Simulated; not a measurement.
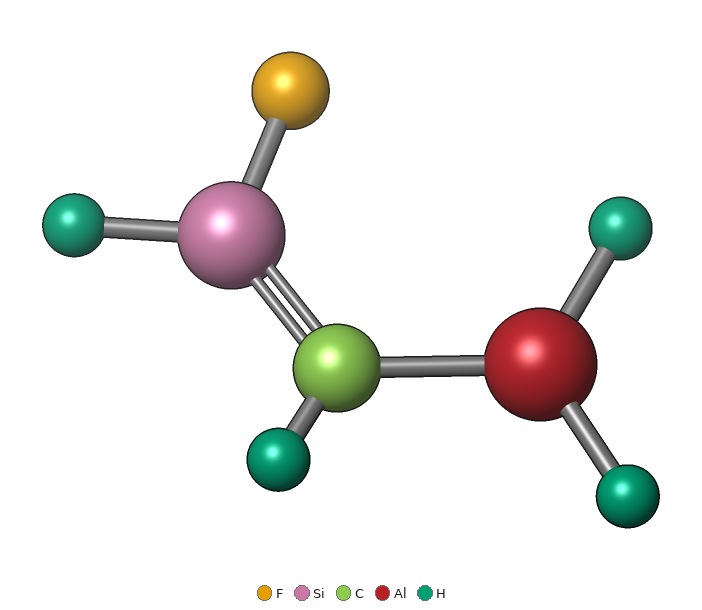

The geometry was computed by an optimisation with PBE0-D4/def2-TZVP. No frequency run is at hand to confirm it as a minimum. Properties computed with RKS PBE0-D4/def2-TZVPP.

Computed properties:

The species is CH₄AlFSi (`F/[SiH]=[CH]\[AlH2]`).
- HOMO energy (Kohn–Sham orbital): −7.11 eV
- LUMO energy (Kohn–Sham orbital): −1.69 eV
- HOMO–LUMO gap: 5.42 eV
- dispersion correction: −13.8 kJ/mol

Cost: the PBE0-D4/def2-TZVPP run behind this (8 atoms in its input) took 1.4 s on 2 threads of AMD EPYC 9R45. The host was shared, and the program was a development build.
